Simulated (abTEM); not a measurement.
# Simulated microscope pictures of GaN along [001]

GaN in the hexagonal space group P6₃mc, a = 3.257 Å and c = 5.292 Å. Multislice simulation (abTEM) with 300 keV electrons focused to a probe of 25 mrad half-angle, through 42 Å of crystal along [001], averaged over 2 snapshots of vibrating atoms. The potential is that of free atoms plus the change by bonding from a density by PBE in GPAW (a 550 eV cutoff and 7 × 7 × 4 k-points). The annular bright-field detector collects from 12 to 25 mrad. Columns that are equal by symmetry are averaged. Symbols in the lower left quarter mark the atom columns.

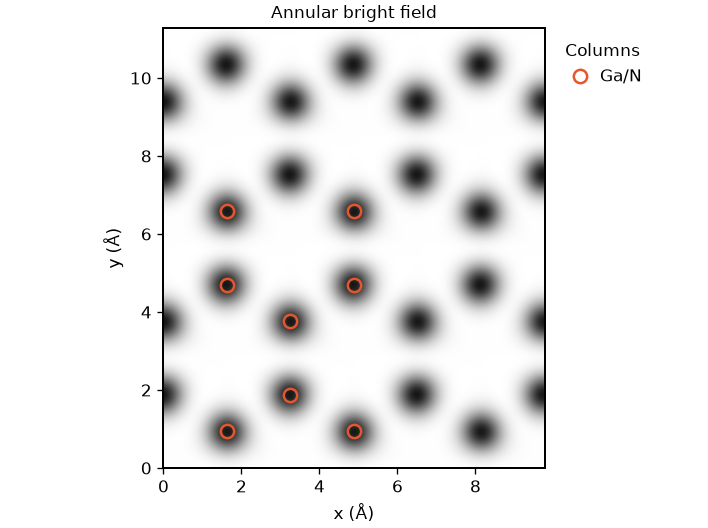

In the annular bright field atoms are dark: the Ga/N column lies about 28 % under the open gap.

Cost of the run (abTEM, STEM image, GaN): 3 min of wall time on 1 thread of Arm Neoverse N1, shared host.
